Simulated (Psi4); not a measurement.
## AlSiH₅O₂: single-point calculation (part 1 of 2)

The run: single-point calculation of AlSiH₅O₂. Method and program: PBE0/def2-SVP, UKS, dispersion D4 (Psi4 1.11).

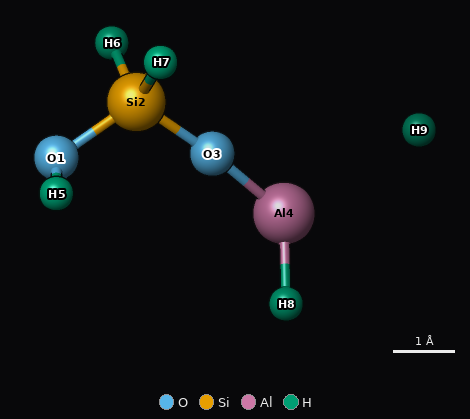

The structure as given in the input (ball-and-stick view, seen at a tilt; atoms are numbered from 1 in the order of the input). Sticks mark near contacts. Bond lengths as drawn: Al–H 1.58 Å, Al–O 1.68 Å, H–O 0.96 Å, H–Si 1.48 to 1.49 Å and O–Si 1.62 to 1.64 Å.

Input file (job.py):
```python
import psi4

psi4.set_memory('1600 MB')
psi4.set_num_threads(1)
psi4.core.set_output_file('psi4.out', False)

molecule = psi4.geometry("""
O     -2.402987     2.729524    -1.337402
Si    -1.434887     2.096824    -0.172302
O     -1.357087     0.481224    -0.241502
Al    -1.282187    -1.180376    -0.499802
H     -3.348687     2.605924    -1.250102
H     -0.101787     2.682924    -0.434202
H     -1.945187     2.465024     1.174998
H     -2.567387    -1.895576    -1.076002
H      1.665600    -2.830600     0.305400
symmetry c1
""")

options = {'reference': 'uks', 'guess_mix': True}
psi4.set_options(options)

psi4.set_options({'reference': 'uhf', 'stability_analysis': 'follow', 'max_attempts': 5})
psi4.energy('scf/def2-SVP')
psi4.set_options({'reference': 'uks', 'stability_analysis': 'none', 'guess': 'read', 'guess_mix': False})

result, w = psi4.energy('pbe0-d4/def2-SVP', return_wfn=True)
print(f'pbe0-d4/def2-SVP energy: {result:.10f} Eh')
for k, v in sorted(psi4.core.scalar_variables().items()):
    print(f'{k:45s} {v:18.10f}')
```

Hardware: 1 thread of Intel Xeon @ 2.50GHz (Skylake/Cascade Lake), 189 GiB of memory available, shared host.

Command:
```bash
python job.py
```

What the program printed:
```
=> Loading Basis Set <=

    Name: DEF2-SVP
    Role: ORBITAL
    Keyword: BASIS

         ---------------------------------------------------------
                                   SCF
                              UHF Reference
                        1 Threads,   1525 MiB Core
         ---------------------------------------------------------

  ==> Geometry <==

    Molecular point group: c1
    Full point group: C1

    Geometry (in Angstrom), charge = 0, multiplicity = 1:

       Center              X                  Y                   Z               Mass
    ------------   -----------------  -----------------  -----------------  -----------------
         O           -0.867691246776     1.846562407030    -0.849832443523    15.994914619570
         SI           0.100408753224     1.213862407030     0.315267556477    27.976926534650
         O            0.178208753224    -0.401737592970     0.246067556477    15.994914619570
         AL           0.253108753224    -2.063337592970    -0.012232443523    26.981538530000
         H           -1.813391246776     1.722962407030    -0.762532443523     1.007825032230
         H            1.433508753224     1.799962407030     0.053367556477     1.007825032230
         H           -0.409891246776     1.582062407030     1.662567556477     1.007825032230
         H           -1.032091246776    -2.778537592970    -0.588432443523     1.007825032230
         H            3.200895753224    -3.713561592970     0.792969556477     1.007825032230

  Running in c1 symmetry.

  Rotational constants: A =      0.42705  B =      0.06449  C =      0.05836 [cm^-1]
  Rotational constants: A =  12802.61196  B =   1933.42655  C =   1749.71734 [MHz]
  Nuclear repulsion =  205.669017120191569

  Charge       = 0
  Multiplicity = 1
  Electrons    = 48
  Nalpha       = 24
  Nbeta        = 24

  ==> Algorithm <==

  SCF Algorithm Type is DF.
  DIIS enabled.
  MOM disabled.
  Fractional occupation disabled.
  Guess Type is SAD.
  Energy threshold   = 1.00e-06
  Density threshold  = 1.00e-06
  Integral threshold = 1.00e-12

  ==> Primary Basis <==

  Basis Set: DEF2-SVP
    Blend: DEF2-SVP
    Number of shells: 43
    Number of basis functions: 89
    Number of Cartesian functions: 93
    Spherical Harmonics?: true
    Max angular momentum: 2

   => Loading Basis Set <=

    Name: (DEF2-SVP AUX)
    Role: JKFIT
    Keyword: DF_BASIS_SCF

  ==> Integral Setup <==

  DFHelper Memory: AOs need 0.031 GiB; user supplied 1.118 GiB.
  SCF_SUBTYPE=INCORE selected. In-core MEM_DF algorithm will be used.
  Using in-core AOs.

  ==> MemDFJK: Density-Fitted J/K Matrices <==

    J tasked:                   Yes
    K tasked:                   Yes
    wK tasked:                   No
    Memory [MiB]:              1144
    Algorithm:                 Core
    Schwarz Cutoff:           1E-12
    Mask sparsity (%):       8.1555
    Fitting Condition:        1E-10

   => Auxiliary Basis Set <=

  Basis Set: (DEF2-SVP AUX)
    Blend: DEF2-UNIVERSAL-JKFIT
    Number of shells: 156
    Number of basis functions: 500
    Number of Cartesian functions: 596
    Spherical Harmonics?: true
    Max angular momentum: 4

  Minimum eigenvalue in the overlap matrix is 1.5402988483E-02.
  Reciprocal condition number of the overlap matrix is 3.4952213987E-03.
    Using symmetric orthogonalization.

  ==> Pre-Iterations <==

  SCF Guess: Superposition of Atomic Densities via on-the-fly atomic UHF (no occupation information).

   -------------------------
    Irrep   Nso     Nmo
   -------------------------
     A         89      89
   -------------------------
    Total      89      89
   -------------------------

  ==> Iterations <==

                           Total Energy        Delta E     RMS |[F,P]|

   @DF-UHF iter SAD:  -681.87017348511608   -6.81870e+02   0.00000e+00
  Mixing beta HOMO/LUMO orbitals (24,25)
   @DF-UHF iter   1:  -682.99085831361754   -1.12068e+00   6.75281e-03 ADIIS/DIIS
   @DF-UHF iter   2:  -683.11783633733137   -1.26978e-01   4.85370e-03 ADIIS/DIIS
   @DF-UHF iter   3:  -683.20058249716590   -8.27462e-02   3.07365e-03 ADIIS/DIIS
   @DF-UHF iter   4:  -683.22907546352815   -2.84930e-02   4.07064e-04 ADIIS/DIIS
   @DF-UHF iter   5:  -683.23083117028580   -1.75571e-03   1.19031e-04 ADIIS/DIIS
   @DF-UHF iter   6:  -683.23092636103877   -9.51908e-05   4.41408e-05 DIIS
   @DF-UHF iter   7:  -683.23094884700663   -2.24860e-05   1.65778e-05 DIIS
   @DF-UHF iter   8:  -683.23095426026680   -5.41326e-06   5.81040e-06 DIIS
   @DF-UHF iter   9:  -683.23095507263258   -8.12366e-07   1.81311e-06 DIIS
   @DF-UHF iter  10:  -683.23095514020804   -6.75755e-08   7.45280e-07 DIIS
  Energy and wave function converged.

    Wavefunction stable under totally symmetric rotations.
    Lowest totally symmetric eigenvalue: 0.099865
    Lowest UHF->UHF stability eigenvalues:
       A 0.099865

    Stability analysis over.

  ==> Post-Iterations <==

   @Spin Contamination Metric:   9.465868068E-01
   @S^2 Expected:                0.000000000E+00
   @S^2 Observed:                9.465868068E-01
   @S   Expected:                0.000000000E+00
   @S   Observed:                0.000000000E+00

    Orbital Energies [Eh]
    ---------------------

    Alpha Occupied:

       1A    -68.795396     2A    -58.474364     3A    -20.546584
       4A    -20.534527     5A     -6.156332     6A     -4.905070
       7A     -4.268693     8A     -4.267671     9A     -4.266909
      10A     -3.225386    11A     -3.224131    12A     -3.218066
      13A     -1.323143    14A     -1.283084    15A     -0.761303
      16A     -0.685692    17A     -0.595875    18A     -0.575916
      19A     -0.546262    20A     -0.510078    21A     -0.500467
      22A     -0.494276    23A     -0.458848    24A     -0.442567

    Alpha Virtual:

      25A      0.045394    26A      0.074919    27A      0.146321
      28A      0.180067    29A      0.208270    30A      0.234992
      31A      0.248815    32A      0.266121    33A      0.275015
      34A      0.309573    35A      0.376663    36A      0.458980
      37A      0.485027    38A      0.512892    39A      0.569279
      40A      0.588830    41A      0.604813    42A      0.622125
      43A      0.645752    44A      0.662170    45A      0.670644
      46A      0.698991    47A      0.725522    48A      0.747806
      49A      0.788509    50A      0.800746    51A      0.922435
      52A      0.966701    53A      1.097791    54A      1.105916
      55A      1.145089    56A      1.267631    57A      1.319540
      58A      1.347894    59A      1.423931    60A      1.441545
      61A      1.457059    62A      1.483598    63A      1.601484
      64A      1.603072    65A      1.605065    66A      1.629664
      67A      1.718376    68A      1.781377    69A      1.826166
      70A      1.854000    71A      1.904298    72A      1.919594
      73A      1.986934    74A      2.007548    75A      2.196538
      76A      2.345793    77A      2.359818    78A      2.490615
      79A      2.582626    80A      2.985987    81A      3.000860
      82A      3.038454    83A      3.149777    84A      3.223983
      85A      3.262030    86A      3.349972    87A      3.538573
      88A      3.635139    89A      4.098271

    Beta Occupied:

       1A    -68.795433     2A    -58.478889     3A    -20.546642
       4A    -20.536724     5A     -6.156388     6A     -4.913552
       7A     -4.268724     8A     -4.267796     9A     -4.266939
      10A     -3.231647    11A     -3.228695    12A     -3.226513
      13A     -1.323818    14A     -1.287925    15A     -0.764474
      16A     -0.690614    17A     -0.598004    18A     -0.580518
      19A     -0.547971    20A     -0.522451    21A     -0.503554
      22A     -0.493393    23A     -0.443647    24A     -0.305266

    Beta Virtual:

      25A      0.044154    26A      0.072571    27A      0.130066
      28A      0.167745    29A      0.188890    30A      0.233259
      31A      0.246617    32A      0.253665    33A      0.274331
      34A      0.307148    35A      0.373343    36A      0.441605
      37A      0.453511    38A      0.505946    39A      0.554726
      40A      0.579550    41A      0.583725    42A      0.599730
      43A      0.634887    44A      0.662112    45A      0.692717
      46A      0.711927    47A      0.745871    48A      0.781224
      49A      0.783770    50A      0.812218    51A      0.922191
      52A      0.942062    53A      1.085230    54A      1.102263
      55A      1.144451    56A      1.263161    57A      1.319050
      58A      1.346855    59A      1.423765    60A      1.440961
      61A      1.450494    62A      1.482849    63A      1.603350
      64A      1.717823    65A      1.729397    66A      1.731314
      67A      1.751288    68A      1.780806    69A      1.806502
      70A      1.842011    71A      1.900425    72A      1.916048
      73A      1.986667    74A      2.007499    75A      2.192820
      76A      2.331047    77A      2.359508    78A      2.490549
      79A      2.582575    80A      2.983763    81A      2.999032
      82A      3.036366    83A      3.147354    84A      3.221586
      85A      3.261545    86A      3.349829    87A      3.537806
      88A      3.632439    89A      4.098225

    Final Occupation by Irrep:
              A
    DOCC [    24 ]
    SOCC [     0 ]
    NA   [    24 ]
    NB   [    24 ]

  @DF-UHF Final Energy:  -683.23095514020804

   => Energetics <=

    Nuclear Repulsion Energy =            205.6690171201915689
    One-Electron Energy =               -1357.7595055056415276
    Two-Electron Energy =                 468.8595332452420621
    Total Energy =                       -683.2309551402079251

  UHF NO Occupations:
  HONO-2 :   22  A 1.9998784
  HONO-1 :   23  A 1.9978260
  HONO-0 :   24  A 1.2413290
  LUNO+0 :   25  A 0.7586710
  LUNO+1 :   26  A 0.0021740
  LUNO+2 :   27  A 0.0001216
  LUNO+3 :   28  A 0.0001071

Computation Completed

Properties will be evaluated at   0.000000,   0.000000,   0.000000 [a0]

Properties computed using the SCF density matrix

 Multipole Moments:

 ------------------------------------------------------------------------------------
     Multipole            Electronic (a.u.)      Nuclear  (a.u.)        Total (a.u.)
 ------------------------------------------------------------------------------------

 L = 1.  Multiply by 2.5417464519 to convert [e a0] to [Debye]
 Dipole X            :         -1.3817412            1.0569373           -0.3248038
 Dipole Y            :         -1.0629283            0.6466105           -0.4163178
 Dipole Z            :         -0.8330030            1.1008500            0.2678470
 Magnitude           :                                                    0.5920811

 ------------------------------------------------------------------------------------

	total time  =          9 seconds =       0.15 minutes

   => Loading Basis Set <=

    Name: DEF2-SVP
    Role: ORBITAL
    Keyword: BASIS

   => PBE0-D4(BJ,EEQ)ATM: Empirical Dispersion <=

        a1 =       0.400856
        a2 =       5.029288
       alp =      16.000000
        s6 =       1.000000
        s8 =       1.200655
        s9 =       1.000000
        ga =       3.000000
        gc =       2.000000
        wf =       6.000000

         ---------------------------------------------------------
                                   SCF
                              UKS Reference
                        1 Threads,   1525 MiB Core
         ---------------------------------------------------------

  ==> Geometry <==

    Molecular point group: c1
    Full point group: C1

    Geometry (in Angstrom), charge = 0, multiplicity = 1:
```
